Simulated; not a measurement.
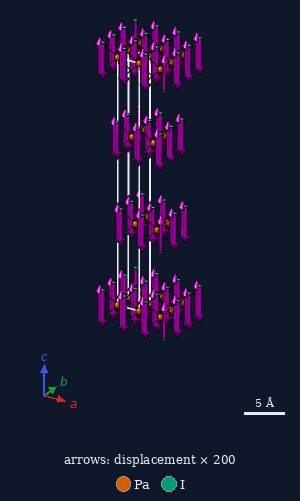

A relaxation of a crystal of PaI2 (built on the CdCl2 type) (coarse preliminary run). The starting structure is drawn; purple arrows show the displacements (the part carried along by the change of the cell is left out), magnified 200 times.

The picture is a ball-and-stick view of the conventional cell (3 times the calculation's cell), repeated 2 × 2 × 1 with one cell outlined, seen slightly off an axis. Lengths and directions refer to the drawn axes.

Case: volume 52.964 Å^3/atom.

These are results of DFT PBE+U, scalar-relativistic, plane waves, PAW, not measurements.

Input
```yaml
crystal:
  lattice:
    - [2.0735928489, 1.1878107209, 10.6588833861]
    - [-2.084232087, 1.2033319565, 10.6594384107]
    - [0.0081221653, -2.3896894447, 10.6588833861]
  atoms:
    - { symbol: Pa, position: [0.0, 0.0, 0.0], spin: 1.96 }
    - { symbol: I, position: [0.2623573078, 0.2710869253, 0.2623573078] }
    - { symbol: I, position: [0.7376426922, 0.7289130747, 0.7376426922] }
basis:
  ecutwfc: 420
  ecutrho_ratio: 4
kpoints:
  mp_grid: { grid: [4, 4, 4] }
hamiltonian:
  xc: pbe
  hubbard:
    sites:
      - { species: Pa, l: f, u_eff: 3.0, starting_ns: start.occupation_matrices }
    ns_hold: { iters: 6 }
scf:
  occupations: { method: gaussian, width: 0.05 }
  lower_state_search: "off"
output:
  forces: true
  stress: true
  eigenvalues: true
  populations: true
magnetization:
  spin_polarized: true
relax:
  f_tol: 0.01
  max_steps: 40
  cell: { stress_tol: 0.1, fix: [volume] }
```

> Which element moves most?

Iodine: up to 0.024 Å, against 0.000 Å for protactinium.

> What happened in the run?

The largest moves relative to the cell, 0.024 Å, are those of I2 and I3. I3 goes along −c. Pa stays in place. The drawn cell changes at constant volume: a = b 4.158 → 4.120 Å (−0.9 %), c 31.977 → 32.535 Å (+1.7 %), γ 120.4° → 120.3°. Near-neighbour distances that change, for instance: Pa1–I2 3.229 → 3.222 Å, Pa1–I2 (another image) 3.240 → 3.235 Å. The space group stays C2/m (No. 12). The energy falls by 0.8 meV per atom in 2 accepted moves (3 points after the start). Largest force component: 0.019 eV/Å at the start, 0.0029 eV/Å at the end. The pressure goes from −0.27 to −0.03 GPa. At 1 point the geometry stayed and the basis and grid were re-selected for the new cell (energy shift of less than 0.05 meV per atom at most each time). The run took of the order of 100 core-seconds on a shared host.
